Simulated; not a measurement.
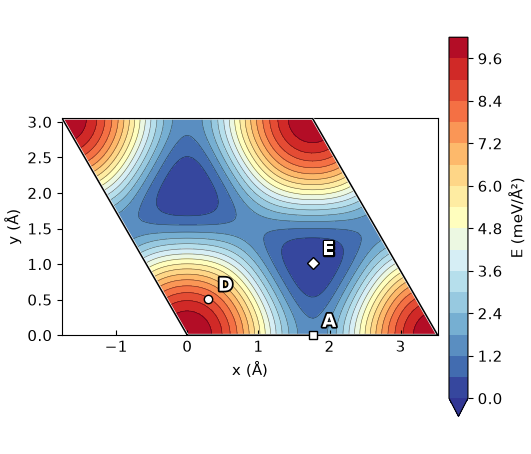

A bilayer of two Y₂C sheets of the M2X type, the upper one turned by 180 degrees about the normal (6 atoms in the cell). The upper layer of a bilayer is slid over the lower one; relaxed at each slide: the heights of all atoms; the origin of the map has Y5 above Y1. Places are given modulo a cell vector. The map is drawn in real space over the plane of the slide. The scan uses a 6 × 6 grid; 7 points were computed and 29 follow by symmetry. Energies are in meV/Å², from the lowest grid point. Theory: DFT PBE+D3(BJ), scalar-relativistic, plane waves, PAW. Settings: cutoff 420 eV, k-mesh 12×12×1, gaussian smearing 0.1 eV, no spin polarisation.

The picture shows filled contours, the outline of one cell of the plane, lettered points. Between grid points the surface is interpolated.

**Is D the lowest point of the computed grid?**

No. D lies 8.5 meV/Å² above the lowest grid point, which is at (2/6, 4/6) of the cell vectors.

**Rank the lettered points by energy, lowest first.**

E (0.0 meV/Å²), A (1.4 meV/Å²), D (8.5 meV/Å²).

Cost: the run behind this (6 atoms in its input) took 38 min on one thread of Intel Xeon at 2.5 GHz (Skylake/Cascade Lake). The command was `dft run input.yaml --threads 1 --pin off --max-ram 3072MiB --backend cpu --events-out ev --progress --plain --runs-dir out`. The host was shared, so the time is rough. The program was a development build.
